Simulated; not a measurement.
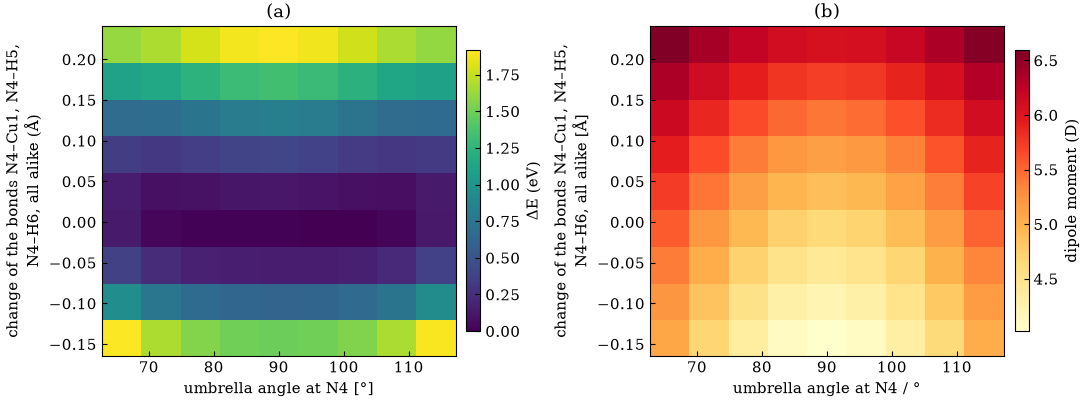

Cu(CO)(NH2). First axis: umbrella angle at N4 (between each of its bonds and their common axis; 90 is planar). Second axis: change of the bonds N4–Cu1, N4–H5, N4–H6, all alike. Nothing is relaxed (all other coordinates rigid). Grid: 9 × 9 points. Points are written as (first, second). Energies are in eV, from the lowest grid point. These are results of an electronic-structure code, RHF/def2-TZVP, not measurements.

Panel (a) is the energy; panel (b) is the computed dipole moment, in D.

The picture shows one coloured cell a grid point.

> How does the dipole moment vary over the map, and what is it at the lowest grid point?

Leaving out the highest fifth of the energies, it runs from 4.02 D at (90.0°, −0.142 Å) to 6.36 D at (65.8°, 0.174 Å). At the lowest grid point, (102.1°, −0.006 Å), it is 4.90 D.

```csv
"second ↓, first →",65.8,71.9,77.9,84.0,90.0,96.0,102.1,108.1,114.2
0.219,6.59,6.39,6.22,6.10,6.05,6.08,6.19,6.35,6.56
0.174,6.36,6.12,5.92,5.78,5.73,5.77,5.89,6.08,6.32
0.129,6.14,5.87,5.65,5.49,5.43,5.47,5.62,5.84,6.10
0.084,5.94,5.64,5.39,5.22,5.15,5.20,5.36,5.60,5.89
0.039,5.75,5.43,5.16,4.96,4.89,4.94,5.12,5.39,5.70
−0.006,5.57,5.22,4.93,4.73,4.65,4.71,4.90,5.18,5.52
−0.052,5.39,5.03,4.72,4.50,4.42,4.49,4.69,4.99,5.34
−0.097,5.23,4.85,4.53,4.30,4.21,4.28,4.50,4.81,5.18
−0.142,5.08,4.68,4.35,4.11,4.02,4.09,4.31,4.64,5.03
```

Cost: the run behind this (6 atoms in its input) took 8.3 min of wall time on one thread of Intel Xeon Platinum 8259CL (Skylake/Cascade Lake). Launch command: `dft run input.yaml --threads 1 --pin off --max-ram 2560MiB --backend cpu --events-out ev --progress --plain --runs-dir out`. The host was shared, and the program was a development build.
